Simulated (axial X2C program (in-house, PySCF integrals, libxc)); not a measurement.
## ZrBe: relativistic diatomic calculation

ZrBe, single determinant with Ω = 4. Computed at this level: PW91, two-component X2C with atomic mean-field Coulomb and Gaunt terms, Zr dyall-cv3z, Be dyall-cv3z (cores contracted) (axial X2C program (in-house, PySCF integrals, libxc)).

**Summary**

| quantity | value |
| --- | --- |
| outcome | converged |
| bond length rₑ | 2.476 Å |
| ωₑ | 395.6 cm⁻¹ |
| energy at the minimum | −3611.86582 hartree |
| depth below the fragments | 1.27 eV |
| hardware | 1 thread of Arm Neoverse N1, 24 GiB of memory available, shared host |
| wall time | 9.6 s |
| peak memory | 0.92 GiB |

**Remarks**

Limits: 5 of the 10 points asked for were kept; at every distance an empty level lies below a filled one, since the occupations are held fixed.

**Input file**
```
{"zs": [40, 4], "q": 0, "bas": ["dyall-cv3z", "dyall-cv3z"], "levels": ["PBE0", "HF", "PW91"], "cc": true, "r0": 2.56, "thr": -2.0, "nmax": 90, "npts": 10, "nst": 2, "ntry": 6}
```

The line is the task of a batch: nuclear charges, charge, bases, the levels to run, a first guess of the distance and further settings. This report covers PW91 with spin-orbit coupling. The log is that of the reference distance 2.506 Å.

The run was one of a batch that the task file lists, launched with:
```bash
python <driver script> task.json out
```

**Output**
```
two-component X2C + atomic mean field  PW91
basis functions 215  fitting functions 984  grid points 5082
iter        total energy     max residual
   1      -3611.861796376     1.30e-01
   2      -3611.865535898     2.82e-03
   3      -3611.865545845     5.07e-03
   4      -3611.865649865     3.38e-03
   5      -3611.865693497     1.44e-03
   6      -3611.865724164     6.70e-04
   7      -3611.865735532     4.86e-04
   8      -3611.865743227     3.18e-04
   9      -3611.865745535     1.39e-04
  10      -3611.865745870     5.97e-05
  11      -3611.865745970     1.66e-05
  12      -3611.865745974     6.73e-06
converged
one-electron -5051.41911279  Coulomb 1525.53300698  exact exchange 0.00000000  xc functional -118.16794846  nuclear repulsion 33.78625449  atomic mean-field constant -1.59794618
```

**The points of the curve**

```
R (Å)   E (hartree)  dipole (D; origin at the first atom, positive when the second is positive)  highest filled (eV)  lowest empty (eV)
2.356  −3611.864386                                                                       −1.15                −3.17              −3.43
2.431  −3611.865636                                                                       −1.26                −3.19              −3.40
2.506  −3611.865746                                                                       −1.33                −3.20              −3.36
2.594  −3611.864760                                                                       −1.38                −3.19              −3.32
2.681  −3611.862887                                                                       −1.41                −3.18              −3.28
```

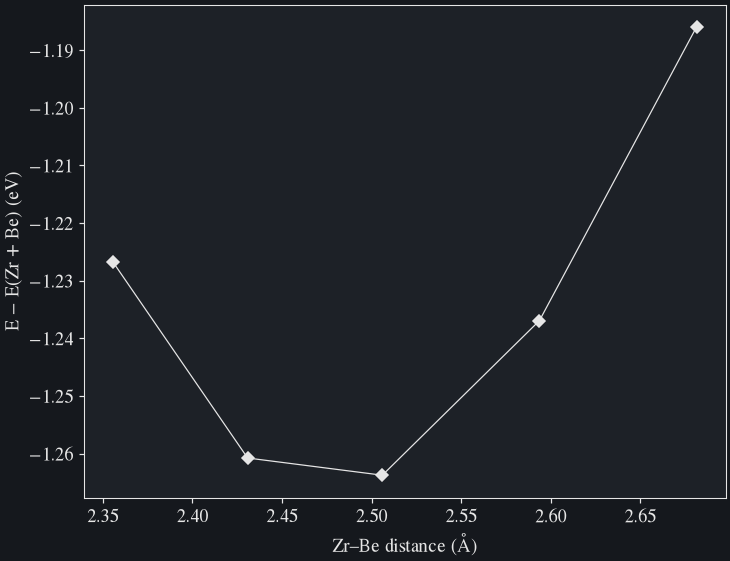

*Energy at 5 bond lengths, for one set of occupations held fixed; the line joins the points.*

A polynomial of degree 3 through 5 points gives rₑ = 2.476 Å, ωₑ = 395.6 cm⁻¹ and Bₑ = 0.3358 cm⁻¹. The minimum lies 1.27 eV below Zr + Be, each computed as one determinant at the same level.

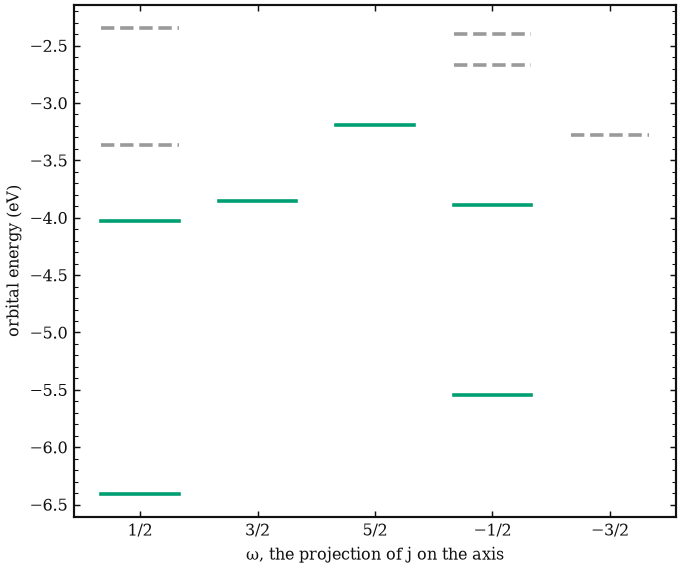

*Orbital energies near the frontier at 2.51 Å, filled (solid) and empty (dashed).*

The highest filled spinor (5/2; 100 % Zr d) lies at −3.20 eV, the lowest empty one (1/2; 61 % Zr d, 25 % Be p) at −3.36 eV.
